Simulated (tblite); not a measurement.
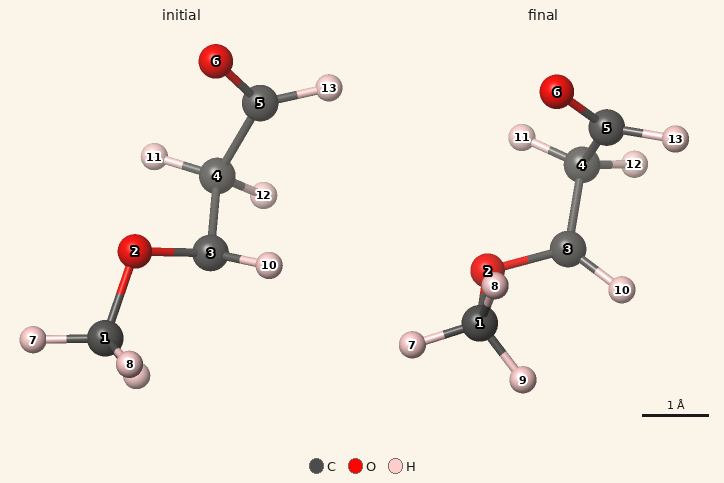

The structure of C4H7O2 (multiplicity 2) before (left) and after (right) a relaxation, at one scale.

The picture is a ball-and-stick view, seen from a free direction.

Level of theory: GFN2-xTB geometry optimisation, gas phase in tblite. 

Q: Summarise the run.

A: Over 113 geometry steps the energy falls by 19.9 kcal/mol. H8 moves most after the best rigid fit: 1.22 Å. Largest moves by element: H 1.22 Å, O 0.96 Å, C 0.57 Å. Among the contacts that change: C3–C5 2.437 → 2.078 Å, C4–H12 1.129 → 1.085 Å, O2–C3 1.382 → 1.339 Å, C3–C4 1.513 → 1.473 Å. Bond angles that change, for instance: C3–C4–C5 108.5° → 88.1°, C1–O2–C3 106.4° → 117.2°, C3–C4–H12 106.6° → 114.7°. Among other motions, groups turn about C1–O2 by about 25°, C4–C5 by about 20°. Cost: 0.78 s on 1 thread of Intel(R) Xeon(R) Platinum 8259CL CPU @ 2.50GHz, on a shared host.
